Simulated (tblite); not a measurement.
## Run report: CH₄OSi, geometry relaxation

System: CH₄OSi, SMILES O[C][SiH3].
Method: GFN2-xTB geometry optimisation, gas phase (tblite 0.8.0).

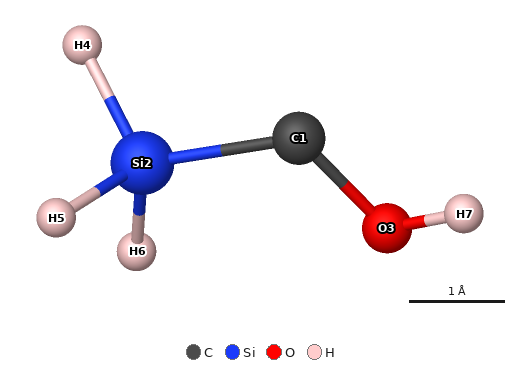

The structure as given in the input (ball-and-stick view, seen at a tilt; atoms are numbered from 1 in the order of the input). Bond lengths as drawn: C–O 1.42 Å, C–Si 1.82 Å, H–O 1.01 Å and H–Si 1.47 to 1.48 Å.

### Input file
```
{"job": {"kind": "relax", "xc": "GFN2-xTB", "basis": "xTB"}, "charge": 0, "multiplicity": 1}
C      0.844029    -0.027002    -0.626567
Si    -0.893748    -0.004852    -0.092927
O      1.734871    -0.103345     0.477505
H     -1.750728    -0.902879    -0.887350
H     -1.474217     1.350186    -0.249576
H     -1.126371    -0.355170     1.328623
H      2.640617     0.054571     0.058016
```

The first line tells a small driver script what to run in tblite; the rest is the geometry in Å.

Hardware: 1 CPU thread, shared host.

Launched with:
```bash
OMP_NUM_THREADS=1 python <driver script> task.json out
```

### The program's output
```
step      E/eV     max force
  0    -267.59782    3.875
  1    -267.91168    0.722
  2    -267.92500    0.537
  3    -267.94286    0.643
  4    -267.95964    0.340
  5    -267.96404    0.205
  6    -267.96746    0.227
  7    -267.97008    0.195
  8    -267.97255    0.162
  9    -267.97439    0.133
 10    -267.97582    0.145
 11    -267.97709    0.149
 12    -267.97843    0.116
 13    -267.97989    0.150
 14    -267.98148    0.157
 15    -267.98320    0.222
 16    -267.98474    0.179
 17    -267.98580    0.114
 18    -267.98669    0.125
 19    -267.98810    0.156
 20    -267.99028    0.231
 21    -267.99248    0.198
 22    -267.99355    0.095
 23    -267.99382    0.033
 24    -267.99391    0.031
 25    -267.99403    0.044
 26    -267.99423    0.058
 27    -267.99442    0.048
 28    -267.99452    0.022
 29    -267.99455    0.019
 30    -267.99458    0.019
 31    -267.99462    0.025
 32    -267.99468    0.028
 33    -267.99473    0.019
 34    -267.99476    0.014
 35    -267.99478    0.017
 36    -267.99481    0.022
 37    -267.99486    0.032
 38    -267.99494    0.035
 39    -267.99501    0.023
 40    -267.99503    0.011
 41    -267.99505    0.013
 42    -267.99506    0.016
 43    -267.99510    0.023
 44    -267.99515    0.027
 45    -267.99519    0.018
 46    -267.99521    0.006
```

### Trajectory as extended XYZ (Å, eV, eV/Å), 14 of the 47 frames kept, from step=0 to step=46
```
7
Properties=species:S:1:pos:R:3:forces:R:3 step=0 energy=-267.59782
C     0.8440   -0.0270   -0.6266    3.2890  -0.0140   2.0500
Si   -0.8937   -0.0049   -0.0929   -2.0740  -0.1350   1.0680
O     1.7349   -0.1033    0.4775   -0.7670   0.6080  -3.7030
H    -1.7507   -0.9029   -0.8874    0.2850   0.0670  -0.0400
H    -1.4742    1.3502   -0.2496    0.3290  -0.1570  -0.1170
H    -1.1264   -0.3552    1.3286    0.0230   0.0490  -0.2250
H     2.6406    0.0546    0.0580   -1.0840  -0.4170   0.9660
7
Properties=species:S:1:pos:R:3:forces:R:3 step=4 energy=-267.95964
C     0.8726   -0.0051   -0.6177   -0.2280   0.1230  -0.2200
Si   -0.9491   -0.0137   -0.0472    0.2450  -0.0160  -0.0920
O     1.7130   -0.0696    0.3806   -0.0090   0.0360   0.2450
H    -1.7278   -0.9086   -0.8992    0.0920  -0.0570  -0.0260
H    -1.4440    1.3462   -0.2617    0.0720   0.0600  -0.0330
H    -1.1391   -0.3610    1.3492   -0.1260  -0.0660   0.2360
H     2.6490    0.0234    0.1037   -0.0470  -0.0800  -0.1090
7
Properties=species:S:1:pos:R:3:forces:R:3 step=7 energy=-267.97008
C     0.8614    0.0118   -0.6309    0.1390   0.0400   0.1310
Si   -0.9416   -0.0172   -0.0399   -0.0590   0.0110   0.0930
O     1.7037   -0.0585    0.3763   -0.0540  -0.0110  -0.0680
H    -1.7117   -0.9152   -0.9038    0.1150  -0.0110   0.0340
H    -1.4286    1.3493   -0.2676    0.0640  -0.0290   0.0020
H    -1.1540   -0.3673    1.3707   -0.0500   0.0160  -0.0920
H     2.6453    0.0086    0.1030   -0.1560  -0.0160  -0.1000
7
Properties=species:S:1:pos:R:3:forces:R:3 step=11 energy=-267.97709
C     0.8568    0.0313   -0.6250   -0.1460   0.0000   0.0260
Si   -0.9407   -0.0157   -0.0261    0.0030   0.0240  -0.0460
O     1.6949   -0.0572    0.3768    0.0660  -0.0610   0.0260
H    -1.6780   -0.9237   -0.9006    0.0350  -0.0470  -0.0130
H    -1.4075    1.3488   -0.2707   -0.0230   0.0570   0.0030
H    -1.1757   -0.3695    1.3725   -0.0490   0.0000   0.0270
H     2.6247   -0.0026    0.0807    0.1130   0.0280  -0.0240
7
Properties=species:S:1:pos:R:3:forces:R:3 step=14 energy=-267.98148
C     0.8371    0.0449   -0.6068    0.1560   0.0110   0.0070
Si   -0.9498   -0.0094   -0.0179    0.0030  -0.0110   0.0170
O     1.7011   -0.0693    0.3725    0.0420  -0.0410  -0.0330
H    -1.6441   -0.9389   -0.8998   -0.0340  -0.0500  -0.0590
H    -1.3961    1.3577   -0.2719   -0.0760   0.0780  -0.0130
H    -1.2014   -0.3690    1.3720   -0.0920  -0.0030   0.1090
H     2.6277   -0.0044    0.0597    0.0010   0.0160  -0.0280
7
Properties=species:S:1:pos:R:3:forces:R:3 step=18 energy=-267.98669
C     0.8360    0.0619   -0.5864   -0.0420   0.0300  -0.0090
Si   -0.9580   -0.0036   -0.0066    0.0500  -0.0120   0.0160
O     1.7198   -0.0923    0.3665    0.0240   0.0020  -0.0070
H    -1.6114   -0.9599   -0.9060    0.0100   0.0820   0.0360
H    -1.3987    1.3741   -0.2740   -0.0310  -0.1210   0.0120
H    -1.2483   -0.3659    1.3844   -0.0630   0.0420  -0.0470
H     2.6351   -0.0027    0.0298    0.0520  -0.0220   0.0000
7
Properties=species:S:1:pos:R:3:forces:R:3 step=21 energy=-267.99248
C     0.8405    0.0931   -0.5637   -0.1850  -0.0020   0.0700
Si   -0.9545   -0.0025    0.0169    0.1210  -0.0150  -0.0670
O     1.7499   -0.1192    0.3517   -0.0140   0.0330  -0.0080
H    -1.5703   -0.9613   -0.9053    0.0120   0.0440   0.0260
H    -1.4147    1.3593   -0.2740   -0.0260  -0.0230  -0.0060
H    -1.3297   -0.3493    1.3901    0.0070   0.0000  -0.0170
H     2.6533   -0.0086   -0.0080    0.0860  -0.0380   0.0030
7
Properties=species:S:1:pos:R:3:forces:R:3 step=25 energy=-267.99403
C     0.8338    0.0990   -0.5535    0.0390   0.0010  -0.0040
Si   -0.9509   -0.0024    0.0205   -0.0370   0.0160   0.0170
O     1.7552   -0.1201    0.3479    0.0130   0.0170   0.0150
H    -1.5605   -0.9592   -0.9043    0.0040   0.0050  -0.0070
H    -1.4195    1.3553   -0.2755   -0.0170  -0.0090  -0.0090
H    -1.3435   -0.3469    1.3888    0.0060  -0.0090   0.0020
H     2.6599   -0.0142   -0.0162   -0.0080  -0.0220  -0.0140
7
Properties=species:S:1:pos:R:3:forces:R:3 step=28 energy=-267.99452
C     0.8348    0.1018   -0.5463    0.0120  -0.0050  -0.0170
Si   -0.9521    0.0006    0.0238   -0.0120   0.0170   0.0060
O     1.7609   -0.1142    0.3509   -0.0040  -0.0090  -0.0020
H    -1.5552   -0.9568   -0.9063    0.0190   0.0060   0.0050
H    -1.4288    1.3538   -0.2798   -0.0100  -0.0100   0.0030
H    -1.3479   -0.3490    1.3901    0.0020   0.0000  -0.0010
H     2.6626   -0.0246   -0.0247   -0.0060   0.0000   0.0060
7
Properties=species:S:1:pos:R:3:forces:R:3 step=32 energy=-267.99468
C     0.8353    0.1031   -0.5466   -0.0180   0.0030   0.0090
Si   -0.9522    0.0044    0.0270    0.0250  -0.0120  -0.0070
O     1.7616   -0.1162    0.3496   -0.0050  -0.0020  -0.0050
H    -1.5459   -0.9555   -0.9055    0.0040  -0.0080  -0.0040
H    -1.4348    1.3525   -0.2805   -0.0160   0.0200   0.0010
H    -1.3525   -0.3488    1.3909    0.0080   0.0050   0.0020
H     2.6628   -0.0280   -0.0271    0.0020  -0.0060   0.0050
7
Properties=species:S:1:pos:R:3:forces:R:3 step=35 energy=-267.99478
C     0.8344    0.1026   -0.5466    0.0070   0.0150  -0.0010
Si   -0.9517    0.0069    0.0272   -0.0080   0.0000  -0.0050
O     1.7606   -0.1160    0.3497    0.0000  -0.0040   0.0020
H    -1.5410   -0.9555   -0.9058   -0.0010  -0.0080  -0.0030
H    -1.4405    1.3542   -0.2811   -0.0020  -0.0080   0.0080
H    -1.3497   -0.3493    1.3913    0.0060   0.0110  -0.0020
H     2.6623   -0.0314   -0.0269   -0.0010  -0.0070   0.0010
7
Properties=species:S:1:pos:R:3:forces:R:3 step=39 energy=-267.99501
C     0.8354    0.1116   -0.5476    0.0140   0.0110  -0.0030
Si   -0.9514    0.0105    0.0243   -0.0190   0.0130   0.0000
O     1.7580   -0.1193    0.3497   -0.0020  -0.0100  -0.0020
H    -1.5312   -0.9598   -0.9080    0.0010   0.0070   0.0110
H    -1.4561    1.3537   -0.2771    0.0060  -0.0170  -0.0060
H    -1.3415   -0.3427    1.3912    0.0020  -0.0060  -0.0010
H     2.6612   -0.0425   -0.0248   -0.0030   0.0020   0.0010
7
Properties=species:S:1:pos:R:3:forces:R:3 step=42 energy=-267.99506
C     0.8358    0.1159   -0.5472   -0.0060   0.0090   0.0070
Si   -0.9518    0.0123    0.0252    0.0120  -0.0040   0.0020
O     1.7580   -0.1223    0.3486    0.0000  -0.0060  -0.0030
H    -1.5261   -0.9603   -0.9071   -0.0070  -0.0020   0.0030
H    -1.4592    1.3523   -0.2773   -0.0050   0.0100  -0.0120
H    -1.3434   -0.3416    1.3914    0.0040  -0.0070   0.0000
H     2.6611   -0.0448   -0.0259    0.0010   0.0000   0.0020
7
Properties=species:S:1:pos:R:3:forces:R:3 step=46 energy=-267.99521
C     0.8368    0.1306   -0.5448   -0.0060   0.0000  -0.0020
Si   -0.9513    0.0171    0.0249    0.0060  -0.0010   0.0020
O     1.7563   -0.1313    0.3470    0.0010  -0.0010   0.0040
H    -1.5204   -0.9623   -0.9036   -0.0020  -0.0020  -0.0050
H    -1.4703    1.3518   -0.2826   -0.0020   0.0020  -0.0010
H    -1.3369   -0.3424    1.3913    0.0010   0.0010   0.0020
H     2.6604   -0.0520   -0.0244    0.0020   0.0000   0.0000
```

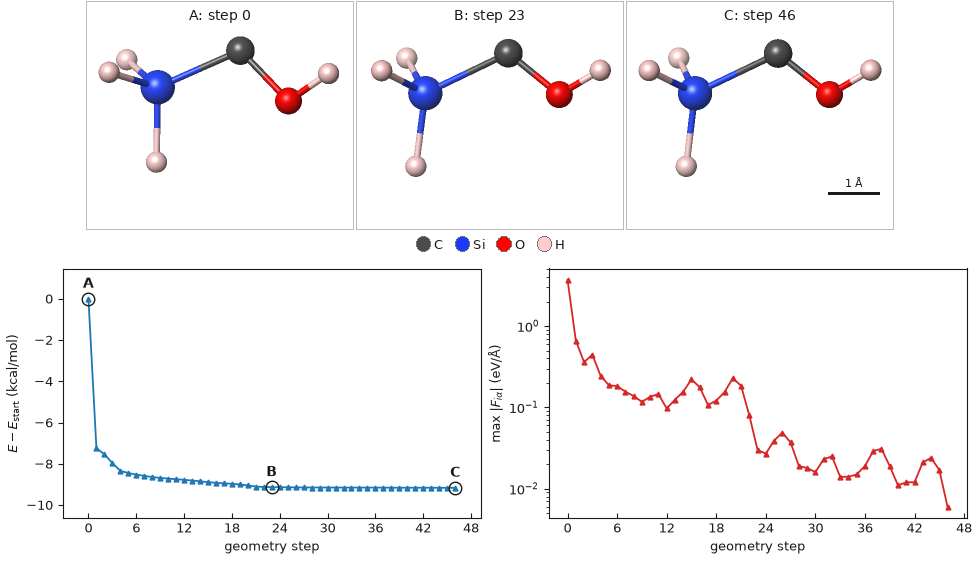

Frames of the relaxation (ball-and-stick view, seen at a tilt) above the curves, on which the letters mark them (steps are counted from 0).

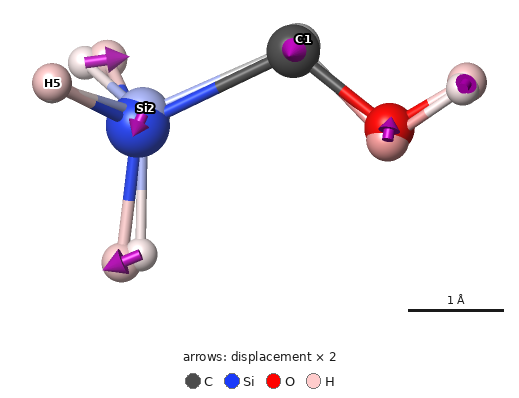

Start (faint) and end (solid) with the displacements as pink arrows, magnified 2 times (ball-and-stick view, seen at a tilt). The two geometries are laid on each other by the best rigid fit. The largest move after the best rigid fit is that of H4, 0.24 Å. Largest moves by element: H 0.24 Å, C 0.18 Å, O 0.13 Å, Si 0.13 Å. Distances before and after: C1–O3 1.421 → 1.307 Å, C1–Si2 1.818 → 1.880 Å, O3–H7 1.011 → 0.981 Å, Si2–H5 1.483 → 1.465 Å. Among the angles that change: C1–Si2–H4 113.0° → 102.6°, C1–O3–H7 103.4° → 112.0°, C1–Si2–H5 110.8° → 102.6°. The energy falls by 9.16 kcal/mol in 46 geometry steps. The largest force component goes from 3.7 to 0.006 eV/Å. (Atoms are counted from 1 in the order of the input.)

### Results in brief

```tsv
quantity	value
outcome	converged
total energy	−267.9952 eV
wall time	0.54 s
peak memory	0.18 GiB
```

Hardware used: one thread of Intel Xeon 6975P-C. The machine was shared with other jobs.
